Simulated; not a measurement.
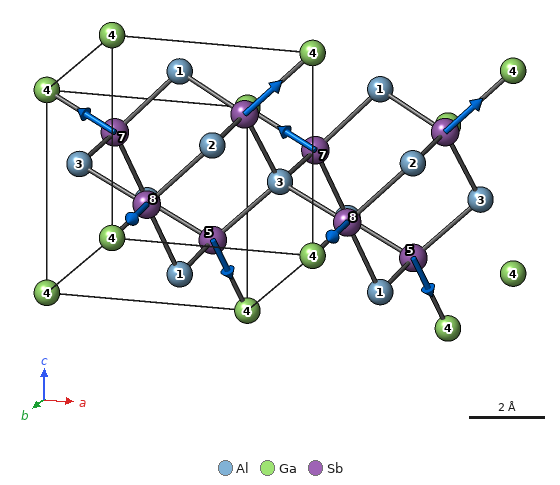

A relaxation of a crystal of Al3GaSb4 (a generated structure, set up in P-43m) (coarse preliminary run). The starting structure is drawn; blue arrows show the displacements (the part carried along by the change of the cell is left out), 20 times their true length.

The picture is a ball-and-stick view of the cell of the calculation, repeated 2 × 1 × 1 with one cell outlined, seen from a free direction.

All numbers below come from DFT LDA, scalar-relativistic, plane waves, PAW.

Input
```yaml
crystal:
  lattice:
    - [5.6468910971, 0.0, 0.0]
    - [0.0, 5.6468910971, 0.0]
    - [0.0, 0.0, 5.6468910971]
  atoms:
    - { symbol: Al, position: [0.5, 0.5, 0.0] }
    - { symbol: Al, position: [0.5, 0.0, 0.5] }
    - { symbol: Al, position: [0.0, 0.5, 0.5] }
    - { symbol: Ga, position: [0.0, 0.0, 0.0] }
    - { symbol: Sb, position: [0.74416343, 0.74416343, 0.25583657] }
    - { symbol: Sb, position: [0.74416343, 0.25583657, 0.74416343] }
    - { symbol: Sb, position: [0.25583657, 0.74416343, 0.74416343] }
    - { symbol: Sb, position: [0.25583657, 0.25583657, 0.25583657] }
basis:
  ecutwfc: 420
kpoints:
  mp_grid: { grid: [4, 4, 4] }
hamiltonian:
  xc: lda
scf:
  occupations: { method: gaussian, width: 0.1 }
output:
  forces: true
  stress: true
  eigenvalues: true
relax:
  adjacent_minimum: "off"
  f_tol: 0.05
  max_steps: 80
  cell: { stress_tol: 0.5 }
```

Launched with:
```bash
dft run input.yaml --threads 4 --pin off --max-ram 12288MiB --backend cpu --events-out ev --progress --plain --runs-dir out
```

### Which element moves most?

Antimony: up to 0.071 Å, against 0.000 Å for aluminium.

### Describe the change and its energy.

Over 3 accepted moves (4 points after the start) the energy falls by 2.639 eV per cell of the calculation. Largest force component: 0.61 eV/Å at the start, 0.0017 eV/Å at the end. The pressure goes from 21.37 to 0.31 GPa. At 1 point the geometry stayed and the basis and grid were re-selected for the new cell (energy shift of 23.9 meV per cell of the calculation at most each time). The largest moves relative to the cell, 0.071 Å, are those of Sb5, Sb6, Sb7 and Sb8. Sb5 goes along [1 1 −1]. Al and Ga stay in place. The volume changes by +25.0 %, with a = b = c 5.647 → 6.082 Å (+7.7 %). Among the contacts that change: Al1–Sb5 2.427 → 2.637 Å, Ga4–Sb5 2.502 → 2.625 Å. Bond angles that change, for instance: Sb5–Al2–Sb7 106.9° → 109.8°. The space group stays P-43m (No. 215).

Time and hardware: the LDA cell relaxation behind this (8 atoms in its input) needed 15 s of wall time on 4 threads of Arm Neoverse V1, with a peak memory of 0.6 GiB. The host was shared, and the program was a development build.
